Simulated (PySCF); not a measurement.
# C$_{3}$H$_{7}$NOSi$_{2}$: spin–spin coupling calculation

C$_{3}$H$_{7}$NOSi$_{2}$, computed with PBE0/6-31G indirect spin-spin coupling, non-relativistic, gas phase (PySCF 2.14.0).

The geometry comes from this level: GFN2-xTB. It belongs to a series of runs on one base structure; here: PBE0/6-31G; guess sap; conv 1e-11.

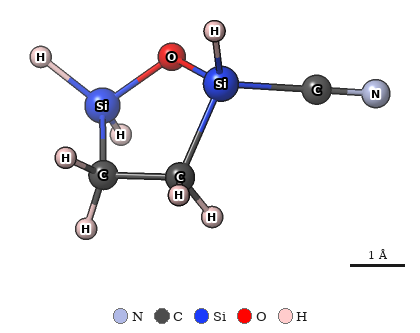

*The structure (ball-and-stick view, seen at a tilt).*

Input file
```
{"job": {"kind": "j", "xc": "PBE0", "basis": "6-31G", "scf": {"guess": "sap", "conv": 1e-11}}, "charge": 0, "multiplicity": 1}
N      3.281069     1.994241    -0.501460
C      2.471070     1.311628    -0.067302
Si     1.189953     0.151870     0.638515
C      0.365006    -0.888665    -0.730699
C     -1.143151    -0.918381    -0.425280
Si    -1.592519     0.694563     0.498128
O     -0.098630     1.041680     1.098650
H      1.723897    -0.533733     1.808881
H      0.526988    -0.405296    -1.697459
H      0.762979    -1.899191    -0.822211
H     -1.355937    -1.769192     0.226190
H     -1.716806    -1.081989    -1.337377
H     -2.446218     0.500004     1.661652
H     -1.968378     1.801989    -0.372394
```

The first line tells a small driver script what to run in PySCF; the rest is the geometry in Å.

Launch command:
```bash
OMP_NUM_THREADS=1 python <driver script> task.json out
```

Output
```
final grid: 117280 points
cycle   1  E = -767.0921059799  dE =  5.274e+01  |g| = 7.867e+00  |ddm| = 4.306e+01
cycle   2  E = -753.6486845317  dE =  1.344e+01  |g| = 7.201e+00  |ddm| = 4.809e+01
cycle   3  E = -800.7313734497  dE = -4.708e+01  |g| = 5.824e+00  |ddm| = 2.832e+01
cycle   4  E = -813.1366347484  dE = -1.241e+01  |g| = 5.861e+00  |ddm| = 2.502e+01
cycle   5  E = -825.6295302942  dE = -1.249e+01  |g| = 2.248e+00  |ddm| = 1.747e+01
cycle   6  E = -811.8192453133  dE =  1.381e+01  |g| = 4.997e+00  |ddm| = 2.148e+01
cycle   7  E = -826.0320841344  dE = -1.421e+01  |g| = 1.757e+00  |ddm| = 2.090e+01
cycle   8  E = -826.6644615946  dE = -6.324e-01  |g| = 7.469e-01  |ddm| = 1.759e+00
cycle   9  E = -826.7983207850  dE = -1.339e-01  |g| = 3.064e-01  |ddm| = 1.048e+00
cycle  10  E = -826.8245197208  dE = -2.620e-02  |g| = 6.938e-02  |ddm| = 3.888e-01
cycle  11  E = -826.8253670480  dE = -8.473e-04  |g| = 2.921e-02  |ddm| = 6.863e-02
cycle  12  E = -826.8256498683  dE = -2.828e-04  |g| = 5.009e-03  |ddm| = 5.150e-02
cycle  13  E = -826.8256564620  dE = -6.594e-06  |g| = 9.527e-04  |ddm| = 6.711e-03
cycle  14  E = -826.8256567227  dE = -2.607e-07  |g| = 3.361e-04  |ddm| = 1.546e-03
cycle  15  E = -826.8256567513  dE = -2.859e-08  |g| = 7.265e-05  |ddm| = 3.525e-04
cycle  16  E = -826.8256567528  dE = -1.546e-09  |g| = 1.745e-05  |ddm| = 1.202e-04
cycle  17  E = -826.8256567529  dE = -7.662e-11  |g| = 7.985e-06  |ddm| = 2.788e-05
cycle  18  E = -826.8256567529  dE = -1.887e-11  |g| = 2.146e-06  |ddm| = 8.808e-06
cycle  19  E = -826.8256567529  dE =  6.821e-13  |g| = 4.996e-07  |ddm| = 2.960e-06
converged SCF energy = -826.8256567529

Indirect spin-spin couplings (Hz)
  i      j    bonds     total        FC       PSO       DSO        SD
  0 N    1 C    1    -11.942    -9.004     2.054    -0.027    -4.964
  0 N    2 Si   2     -3.535    -4.484     0.551    -0.027     0.425
  0 N    3 C    3     -0.565    -0.609     0.010     0.018     0.017
  0 N    6 O    3      0.203     0.338    -0.100    -0.011    -0.023
  0 N    7 H    3     -1.147    -1.185    -0.108     0.130     0.016
  1 C    2 Si   1    -75.253   -75.703     1.211    -0.151    -0.610
  1 C    3 C    2      5.167     5.188    -0.046     0.025         -
  1 C    4 C    3      1.215     1.240     0.011    -0.037         -
  1 C    5 Si   3     -2.397    -2.400    -0.029     0.029     0.003
  1 C    6 O    2     -6.587    -6.641     0.074    -0.020         -
  1 C    7 H    2     16.162    16.288    -0.068    -0.058         -
  1 C    8 H    3      1.876     1.679    -0.076     0.274         -
  1 C    9 H    3      0.776     0.860     0.010    -0.093         -
  1 C   10 H    4     -0.364    -0.181     0.064    -0.247         -
  1 C   11 H    4      0.302     0.423     0.054    -0.176         -
  1 C   12 H    4      0.473     0.700     0.035    -0.261         -
  1 C   13 H    4     -0.377    -0.349    -0.018    -0.010         -
  2 Si   3 C    1    -65.834   -66.218     1.648    -0.131    -1.134
  2 Si   4 C    2     -0.849    -1.185     0.304    -0.026     0.058
  2 Si   5 Si   2      6.254     6.801    -0.577    -0.019     0.049
  2 Si   6 O    1    -18.720   -12.575    -6.667     0.089     0.433
  2 Si   7 H    1   -241.254  -242.211     1.957    -0.489    -0.512
  2 Si   8 H    2     11.004    10.797     0.303    -0.025    -0.071
  2 Si   9 H    2      3.941     3.866     0.275     0.026    -0.226
  2 Si  10 H    3      0.014    -0.139     0.073     0.026     0.053
  2 Si  11 H    3    -13.588   -13.736    -0.125     0.251     0.023
  2 Si  12 H    3     -6.087    -6.296    -0.027     0.259    -0.023
  2 Si  13 H    3     -1.379    -1.617     0.010     0.218     0.010
  3 C    4 C    1     37.694    37.552    -0.101     0.242         -
  3 C    5 Si   2      1.078     0.751     0.270    -0.018     0.075
  3 C    6 O    2     -0.186    -0.510     0.340    -0.015         -
  3 C    7 H    2      8.701     8.970    -0.040    -0.230         -
  3 C    8 H    1    144.870   142.627     1.193     1.051         -
  3 C    9 H    1    147.849   145.674     1.178     0.997         -
  3 C   10 H    2     -4.888    -5.065     0.177     0.000         -
  3 C   11 H    2     -4.893    -5.073     0.236    -0.056         -
  3 C   12 H    3      1.917     2.177     0.091    -0.352         -
  3 C   13 H    3     -0.364    -0.276     0.047    -0.135         -
  4 C    5 Si   1    -54.267   -54.297     1.391    -0.116    -1.246
  4 C    6 O    2      0.175    -0.132     0.323    -0.016         -
  4 C    7 H    3     -0.420    -0.298     0.053    -0.175         -
  4 C    8 H    2     -4.992    -5.181     0.187     0.002         -
  4 C    9 H    2     -4.899    -5.068     0.231    -0.062         -
  4 C   10 H    1    140.754   138.437     1.291     1.027         -
  4 C   11 H    1    147.351   145.162     1.208     0.981         -
  4 C   12 H    2      6.300     6.549    -0.056    -0.194         -
  4 C   13 H    2      6.298     6.529    -0.040    -0.191         -
  5 Si   6 O    1    -20.615   -16.186    -5.036     0.081     0.526
  5 Si   7 H    3     -2.353    -2.562    -0.035     0.251    -0.007
  5 Si   8 H    3     -0.098    -0.246     0.032     0.049     0.066
  5 Si   9 H    3    -11.164   -11.288    -0.158     0.267     0.015
  5 Si  10 H    2      9.023     8.757     0.338     0.016    -0.088
  5 Si  11 H    2      4.541     4.518     0.183     0.064    -0.225
  5 Si  12 H    1   -214.213  -215.107     1.705    -0.411    -0.401
  5 Si  13 H    1   -210.008  -210.900     1.714    -0.418    -0.404
  6 O    7 H    2     -9.636    -9.686    -0.021     0.072         -
  6 O    8 H    3      0.151     0.096    -0.008     0.063         -
  6 O    9 H    3     -1.173    -1.394     0.010     0.210         -
  6 O   10 H    3      0.156     0.126    -0.034     0.064         -
  6 O   11 H    3     -0.936    -1.151     0.007     0.208         -
  6 O   12 H    2     -9.187    -9.144    -0.090     0.047         -
  6 O   13 H    2     -7.800    -7.756    -0.102     0.058         -
  7 H    8 H    3      4.704     6.376     0.422    -2.094         -
  7 H    9 H    3      0.848     0.980    -0.005    -0.127         -
  7 H   11 H    4     -1.170    -0.124     0.472    -1.517         -
  7 H   12 H    4     -0.910    -0.395     0.064    -0.579         -
  7 H   13 H    4     -0.809     0.668     0.278    -1.755         -
  8 H    9 H    2    -22.025   -21.377     0.961    -1.609         -
  8 H   10 H    3     12.064    13.425     0.917    -2.279         -
  8 H   11 H    3     10.113     9.785    -0.170     0.498         -
  8 H   12 H    4     -1.601    -0.259     0.388    -1.730         -
  9 H   10 H    3     10.125     9.807    -0.165     0.483         -
  9 H   11 H    3      0.853     1.349     0.331    -0.827         -
  9 H   12 H    4     -0.474     0.464     0.377    -1.315         -
  9 H   13 H    4     -1.258    -0.243     0.469    -1.484         -
 10 H   11 H    2    -21.728   -21.041     0.994    -1.681         -
 10 H   12 H    3      3.713     3.537    -0.143     0.320         -
 10 H   13 H    3      5.267     6.971     0.420    -2.124         -
 11 H   12 H    3     -0.371     0.669     0.294    -1.335         -
 11 H   13 H    3      1.592     1.672    -0.017    -0.063         -
 12 H   13 H    2     17.342    19.430     0.130    -2.218         -
```

Results in brief

```tsv
quantity	value
outcome	converged
total energy	−826.825657 hartree
HOMO	−8.53 eV
LUMO	−0.48 eV
dipole moment	5.23 D
hardware	1 CPU thread, shared host
wall time	20 s
peak memory	0.56 GiB
```

Settings chosen away from the usual ones: PBE0/6-31G; guess sap; conv 1e-11.

Hardware: one thread of Arm Neoverse V1. The machine was shared with other jobs.
